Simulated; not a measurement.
# Bands of WSi₂N₄ bilayer along high-symmetry lines

WSi₂N₄ bilayer, with a = 2.889 Å in the plane. These bands were calculated with the PBE functional and spin–orbit coupling (a plane-wave cutoff of 420 eV and 12 × 12 × 1 k-points). Zero is the top of the valence band.

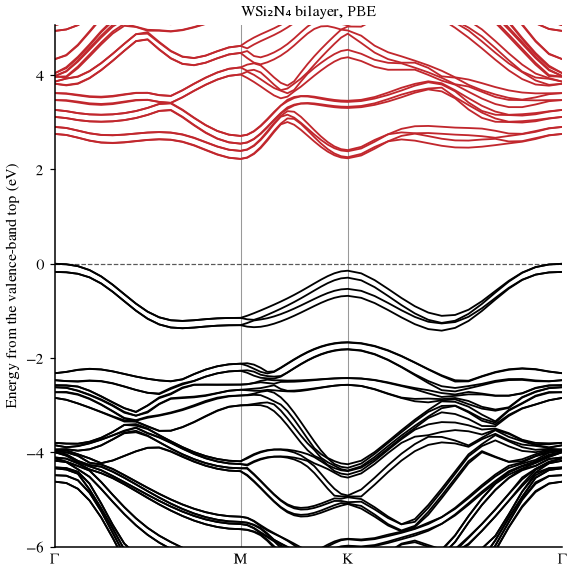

On the lines shown, the highest filled state is at Γ, the lowest empty one at M. That makes an indirect gap of 2.22 eV. Vertical transitions start at 2.38 eV, at K. Another minimum, at K, lies only 13 meV higher. PBE as a rule gives too small a gap, so the measured one is probably larger.

The run (SCF and bands, PBE, spin-orbit, Si2WN4, 14 atoms, k-mesh 12×12×1, cutoff 420 eV) took 92 s on 4 threads of Intel Xeon 6975P-C (Granite Rapids), shared host.
